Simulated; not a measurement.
GaH$_{6}$OP

```xyz
9

Ga   -1.0768   -2.2391    0.6504
O     0.1321   -2.7721    1.9262
P     0.3341    0.0517    0.3749
H    -0.2235   -2.5676    2.8046
H    -0.8044   -2.8426   -0.7752
H    -2.4544   -1.6686    1.1791
H     0.2000    1.1744   -0.4808
H     1.6962   -0.2194    0.1161
H     0.5243    0.7652    1.5809
```

Geometry: B3LYP/6-31G*.

Theory: isolated molecule in a Gaussian basis; Kohn-Sham density functional theory, functional PBE0.

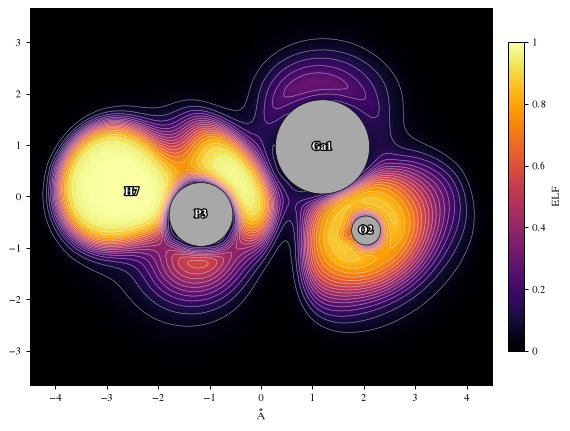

Figure 1. ELF on the plane of atoms Ga1, P3 and H7. Grey discs cover the atomic cores.

### What do the fields say about this system?

- The plane passes through Ga, O, P and H nuclei.
- Ga–O (1.84 Å): the ELF peaks at about 0.85 in the valence shell of O, 0.6 Å from its nucleus, and is about 0.25 at the midpoint.
- Ga–P (2.70 Å): the ELF peaks at about 1 in the valence shell of P, 1.0 Å from its nucleus, and is about 0.70 at the midpoint.
- P–H (1.42 Å): the ELF climbs to about 1 towards the hydrogen, as it does in any bond to H.
- The ELF also peaks beside O2, away from the bonds: lone-pair regions.

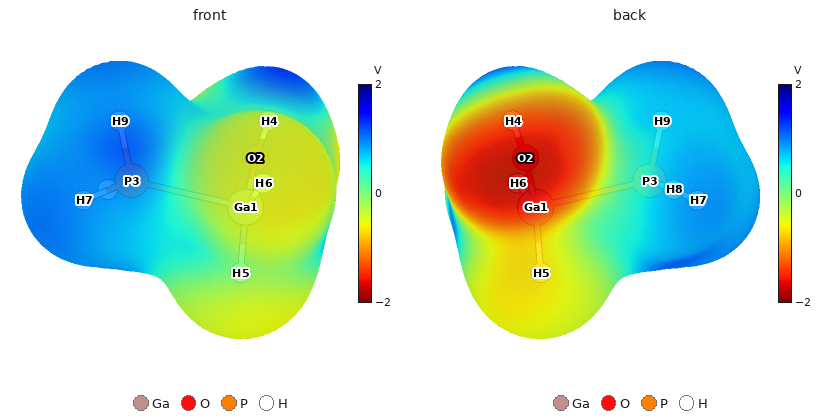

Figure 2. The electrostatic potential painted on the density surface at 0.001 e/bohr³, seen from the front and from behind; the colour scale runs from red (negative) to blue (positive).

### Which sites attract a positive test charge, and which a negative one?

A positive charge is drawn to the negative regions and a negative charge to the positive ones. The most negative region (about −1.8 V) lies over O2, the most positive (about +1.2 V) over H4. O2 is a likely acceptor of a hydrogen bond.

### How polar is the molecule by this calculation?

Its dipole moment is 3.55 D.

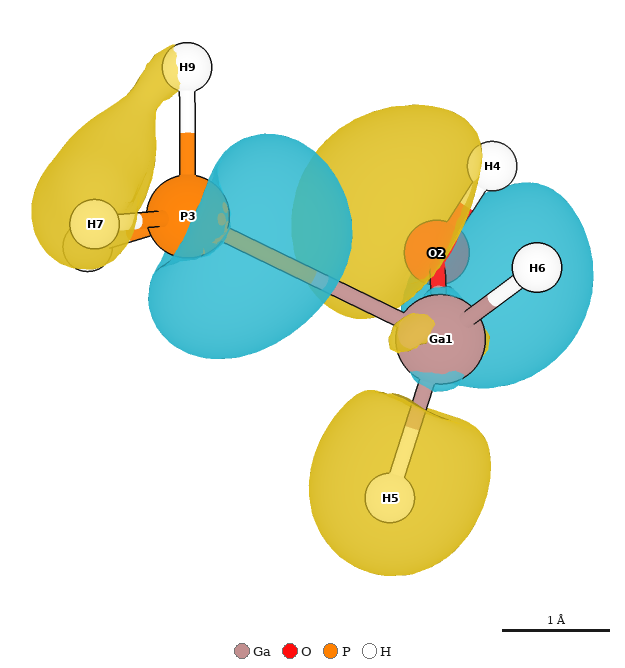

Figure 3. The HOMO at ±0.1 Å⁻³ᐟ² (yellow and cyan are the two phases), seen at an oblique angle.

### What is the character of this orbital?

Its weight (Hirshfeld) is mainly on O2 (about 60 %), P3 (about 15 %), Ga1 (about 10 %) and H5 (about 5 %). Its energy is −7.81 eV.

Time and hardware: the run behind this (9 atoms in its input) took 12 s on one thread of Arm Neoverse V1. The command was `dft run input.yaml --threads 1 --pin off --max-ram 2610MiB --events-out events.jsonl --progress --plain --runs-dir runs`. The host was shared, and the program was a development build.
